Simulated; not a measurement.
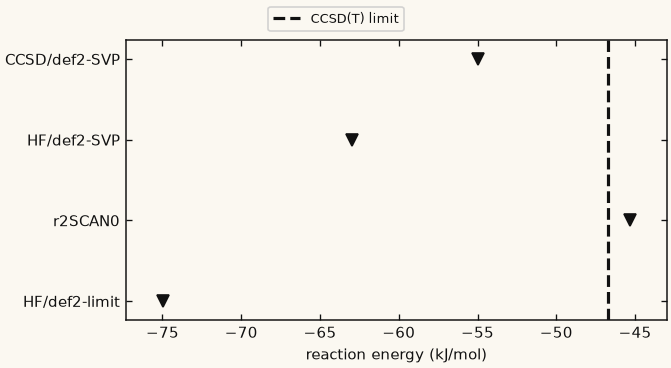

Electronic reaction energy of CH₄SSi (C[Si]S) [singlet] + HF (F) → CH₃FSi (C[Si]F) [singlet] + H₂S (S) (SMILES in brackets) at several levels (functionals in def2-TZVPP unless a basis is named), isolated molecules at PBE0-D4 triple-zeta geometries, minima by their frequencies, no zero-point or thermal terms. The line is frozen-core CCSD(T) at the basis limit (MP2 extrapolated from triple and quadruple zeta, plus CCSD(T) less MP2 in a smaller set). The distance of CCSD/def2-SVP and HF/def2-SVP to the limit includes basis error.

Which level comes closest to the line (CCSD(T) limit), and which misses most?

Closest r2SCAN0 (−45.3 kJ/mol), against −46.7 kJ/mol; farthest HF/def2-limit (−75.0 kJ/mol).

Give the values.

```
        level  kJ/mol  less CCSD(T) limit
CCSD/def2-SVP   −54.9                −8.2
  HF/def2-SVP   −62.9               −16.2
      r2SCAN0   −45.3                 1.4
HF/def2-limit   −75.0               −28.2
CCSD(T) limit   −46.7                 0.0
```
